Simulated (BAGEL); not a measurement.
# doublet BH2Cl+: levels of theory compared

We compute a comparison of 6 runs (UHF/STO-3G, UHF/3-21G, ROHF/6-31G*, UHF/6-31G*, ROHF/def2-TZVP, UHF/def2-TZVP) of doublet BH2Cl+. 

Program for the calculation: BAGEL 1.2.2.

13 further runs of the same task are left out: 13 set aside as unsound or not needed.

## 1. The structure to begin with

The species is BH2Cl+ (4 atoms), meant as a doublet with charge +1. As SMILES of the parent species, `BCl`. The shape is that of a PBE0-D4/def2-TZVP optimisation. That shape belongs to the parent species and isn't relaxed for this state.

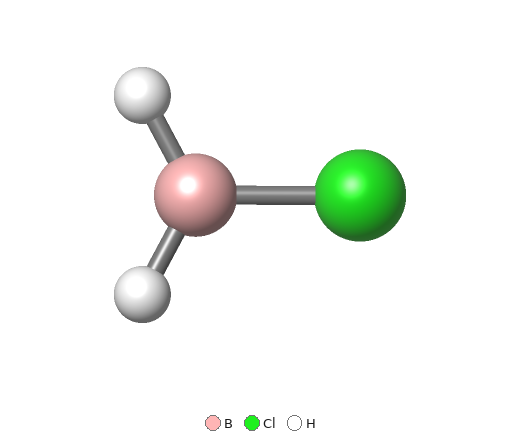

The structure, seen from a chosen angle (boron pink, chlorine green, hydrogen white).

## 2. The energy at UHF/STO-3G (density fitting with qzvpp-jkfit) (run 1)

input.json reads:

```json
{ "bagel": [

{
  "title": "molecule",
  "basis": "sto-3g",
  "df_basis": "qzvpp-jkfit",
  "angstrom": true,
  "geometry": [
    { "atom": "B", "xyz": [      -0.116700,       0.021700,      -0.075300 ] },
    { "atom": "Cl", "xyz": [       1.365000,      -0.395300,       0.721200 ] },
    { "atom": "H", "xyz": [      -1.106200,      -0.559500,       0.240400 ] },
    { "atom": "H", "xyz": [      -0.086600,       0.872800,      -0.906600 ] }
  ]
},

{
  "title": "uhf",
  "charge": 1,
  "nopen": 1
},

{
  "title": "print",
  "file": "orbitals.molden",
  "orbitals": true
}

]}
```

Run with:

```console
$ BAGEL_NUM_THREADS=1 BAGEL input.json > input.out
```

Log:

```text
* using 1 threads per process

  ===============================================================
  ===============================================================

  *** Geometry ***

  { "atom" : "B", "xyz" : [     -0.220531,      0.041007,     -0.142296 ] },
  { "atom" : "Cl", "xyz" : [      2.579476,     -0.747009,      1.362870 ] },
  { "atom" : "H", "xyz" : [     -2.090415,     -1.057302,      0.454290 ] },
  { "atom" : "H", "xyz" : [     -0.163650,      1.649353,     -1.713226 ] },

  Number of auxiliary basis functions:      239

  Since a DF basis is specified, we compute 2- and 3-index integrals:
    o Being stored without compression. Storage requirement is 0.000 GB

  Number of basis functions:       16
  Number of electrons      :       24

    * METHOD: MOLECULE                             0.06

  *** Open-shell HF ***

  === Nuclear Repulsion ===
    37.7830159821

      * DIIS with orbital gradients will be used.

  === UHF iteration (sto-3g) ===
      0       -479.62986499          0.05257655           0.00
      1       -479.71616636          0.03027813           0.00
      2       -479.73877254          0.01111901           0.00
[... 11 lines of this table left out ...]
     14       -479.75965741          0.00000001           0.00
    * SCF iteration converged.

    * S^2 (UHF) is 0.7537

    * Permanent dipole moment:
           (    0.623144,    -0.175348,     0.334959) a.u.

    * METHOD: UHF                                  0.09

    * METHOD: PRINT                                0.00

  ===============================================================
```

Wall time 0.42 s (1 thread of Intel Xeon Platinum 8488C (Sapphire Rapids), shared host).

## 3. The energy at UHF/3-21G (density fitting with qzvpp-jkfit) (run 2)

input.json reads:

```json
{ "bagel" : [

{
  "title" : "molecule",
  "basis" : "3-21g",
  "df_basis" : "qzvpp-jkfit",
  "angstrom" : true,
  "geometry" : [
    { "atom" : "B", "xyz" : [      -0.116700,       0.021700,      -0.075300 ] },
    { "atom" : "Cl", "xyz" : [       1.365000,      -0.395300,       0.721200 ] },
    { "atom" : "H", "xyz" : [      -1.106200,      -0.559500,       0.240400 ] },
    { "atom" : "H", "xyz" : [      -0.086600,       0.872800,      -0.906600 ] }
  ]
},

{ "title" : "uhf", "charge" : 1, "nopen" : 1 },

{ "title" : "print", "file" : "orbitals.molden", "orbitals" : true }

]}
```

Run with:

```console
$ BAGEL_NUM_THREADS=1 BAGEL input.json > input.out
```

Log:

```text
* using 1 threads per process

  ===============================================================
  ===============================================================

  *** Geometry ***

  { "atom" : "B", "xyz" : [     -0.220531,      0.041007,     -0.142296 ] },
  { "atom" : "Cl", "xyz" : [      2.579476,     -0.747009,      1.362870 ] },
  { "atom" : "H", "xyz" : [     -2.090415,     -1.057302,      0.454290 ] },
  { "atom" : "H", "xyz" : [     -0.163650,      1.649353,     -1.713226 ] },

  Number of auxiliary basis functions:      239

  Since a DF basis is specified, we compute 2- and 3-index integrals:
    o Being stored without compression. Storage requirement is 0.001 GB

  Number of basis functions:       26
  Number of electrons      :       24

    * METHOD: MOLECULE                             0.04

  *** Open-shell HF ***

  === Nuclear Repulsion ===
    37.7830159821

      * DIIS with orbital gradients will be used.

  === UHF iteration (3-21g) ===
      0       -482.50685729          0.04499370           0.01
      1       -482.56960075          0.02548739           0.01
      2       -482.58496951          0.01242677           0.01
[... 13 lines of this table left out ...]
     16       -482.60363614          0.00000001           0.01
    * SCF iteration converged.

    * S^2 (UHF) is 0.7569

    * Permanent dipole moment:
           (    0.654271,    -0.184133,     0.351714) a.u.

    * METHOD: UHF                                  0.15

    * METHOD: PRINT                                0.00

  ===============================================================
```

It took 0.5 s on 1 thread of Intel Xeon Platinum 8488C (Sapphire Rapids), shared host.

## 4. The energy at ROHF/6-31G(d) (density fitting with qzvpp-jkfit, spherical functions) (run 3)

input.json reads:

```json
{ "bagel": [

{
  "title": "molecule",
  "basis": "6-31gs.json",
  "df_basis": "qzvpp-jkfit",
  "angstrom": true,
  "geometry": [
    { "atom": "B", "xyz": [      -0.116700,       0.021700,      -0.075300 ] },
    { "atom": "Cl", "xyz": [       1.365000,      -0.395300,       0.721200 ] },
    { "atom": "H", "xyz": [      -1.106200,      -0.559500,       0.240400 ] },
    { "atom": "H", "xyz": [      -0.086600,       0.872800,      -0.906600 ] }
  ]
},

{ "title": "rohf", "charge": 1, "nopen": 1 },

{ "title": "print", "file": "orbitals.molden", "orbitals": true }

]}
```

The basis set 6-31G* is read from a file made from the Basis Set Exchange's data (not shown).

Run with:

```console
$ BAGEL_NUM_THREADS=1 BAGEL input.json > input.out
```

Log:

```text
* using 1 threads per process

  ===============================================================
  ===============================================================

  *** Geometry ***

  { "atom" : "B", "xyz" : [     -0.220531,      0.041007,     -0.142296 ] },
  { "atom" : "Cl", "xyz" : [      2.579476,     -0.747009,      1.362870 ] },
  { "atom" : "H", "xyz" : [     -2.090415,     -1.057302,      0.454290 ] },
  { "atom" : "H", "xyz" : [     -0.163650,      1.649353,     -1.713226 ] },

  Number of auxiliary basis functions:      239

  Since a DF basis is specified, we compute 2- and 3-index integrals:
    o Being stored without compression. Storage requirement is 0.002 GB

  Number of basis functions:       36
  Number of electrons      :       24

    * METHOD: MOLECULE                             0.07

  *** Open-shell HF ***

  === Nuclear Repulsion ===
    37.7830159821

      * DIIS with orbital gradients will be used.

  === ROHF iteration (6-31gs.json) ===
      0       -484.87090039          0.03207330           0.02
      1       -484.91714124          0.01517283           0.02
      2       -484.92809204          0.00776343           0.02
[... 13 lines of this table left out ...]
     16       -484.94766703          0.00000001           0.01
    * SCF iteration converged.

    * S^2 (ROHF) is 0.7500

    * Permanent dipole moment:
           (    0.415648,    -0.116981,     0.223444) a.u.

    * METHOD: ROHF                                 0.34

    * METHOD: PRINT                                0.00

  ===============================================================
```

It took 0.69 s on 1 thread of Intel Xeon Platinum 8488C (Sapphire Rapids), shared host.

Runs 4 to 5 aren't shown in full; the table further down has their settings and results.

## 5. The energy at UHF/def2-TZVP (density fitting with qzvpp-jkfit) (run 6)

calc.json reads:

```json
{ "bagel": [

{
  "title": "molecule",
  "basis": "def2-tzvp.json",
  "df_basis": "qzvpp-jkfit",
  "angstrom": "true",
  "geometry": [
    { "atom": "B", "xyz": [   -0.116700,    0.021700,   -0.075300 ] },
    { "atom": "Cl", "xyz": [    1.365000,   -0.395300,    0.721200 ] },
    { "atom": "H", "xyz": [   -1.106200,   -0.559500,    0.240400 ] },
    { "atom": "H", "xyz": [   -0.086600,    0.872800,   -0.906600 ] }
  ]
},
{ "title": "uhf", "charge": 1, "nopen": 1 },
{ "title": "print", "file": "orbitals.molden", "orbitals": "true" }

]}
```

The basis set def2-TZVP is read from a file made from the Basis Set Exchange's data (not shown).

Run with:

```console
$ BAGEL_NUM_THREADS=1 BAGEL calc.json > calc.out
```

Log:

```text
* using 1 threads per process

  ===============================================================
  ===============================================================

  *** Geometry ***

  { "atom" : "B", "xyz" : [     -0.220531,      0.041007,     -0.142296 ] },
  { "atom" : "Cl", "xyz" : [      2.579476,     -0.747009,      1.362870 ] },
  { "atom" : "H", "xyz" : [     -2.090415,     -1.057302,      0.454290 ] },
  { "atom" : "H", "xyz" : [     -0.163650,      1.649353,     -1.713226 ] },

  Number of auxiliary basis functions:      239

  Since a DF basis is specified, we compute 2- and 3-index integrals:
    o Being stored without compression. Storage requirement is 0.012 GB

  Number of basis functions:       80
  Number of electrons      :       24

    * METHOD: MOLECULE                             0.12

  *** Open-shell HF ***

  === Nuclear Repulsion ===
    37.7830159821

      * DIIS with orbital gradients will be used.

  === UHF iteration (def2-tzvp.json) ===
      0       -484.88042507          0.02993407           0.05
      1       -484.95294674          0.01666704           0.05
      2       -484.97214238          0.00850444           0.05
[... 15 lines of this table left out ...]
     18       -484.99682636          0.00000001           0.05
    * SCF iteration converged.

    * S^2 (UHF) is 0.7652

    * Permanent dipole moment:
           (    0.369446,    -0.103972,     0.198602) a.u.

    * METHOD: UHF                                  1.12

    * METHOD: PRINT                                0.02

  ===============================================================
```

Run time: 1.6 s. Hardware: 1 thread of Intel Xeon Platinum 8488C (Sapphire Rapids), shared host.

## 6. All runs side by side

```
run                                                                level  energy (Eh)   ⟨S²⟩  wall time
  1                        UHF/STO-3G (density fitting with qzvpp-jkfit)  -479.759657  0.754     0.42 s
  2                         UHF/3-21G (density fitting with qzvpp-jkfit)  -482.603636  0.757      0.5 s
  3  ROHF/6-31G* (density fitting with qzvpp-jkfit, spherical functions)  -484.947667  0.750     0.69 s
  4   UHF/6-31G* (density fitting with qzvpp-jkfit, spherical functions)  -484.952767  0.761     0.65 s
  5                    ROHF/def2-TZVP (density fitting with qzvpp-jkfit)  -484.990258  0.750      1.6 s
  6                     UHF/def2-TZVP (density fitting with qzvpp-jkfit)  -484.996826  0.765      1.6 s
```

## 7. Results

| quantity | value |
| --- | --- |
| run 6: total energy | -484.99683 Eh |
| run 6: ⟨S²⟩ | 0.765 |

In run 1 the basis is minimal, so the values are rough. All runs together took 5.4 s, the longest 1.6 s.
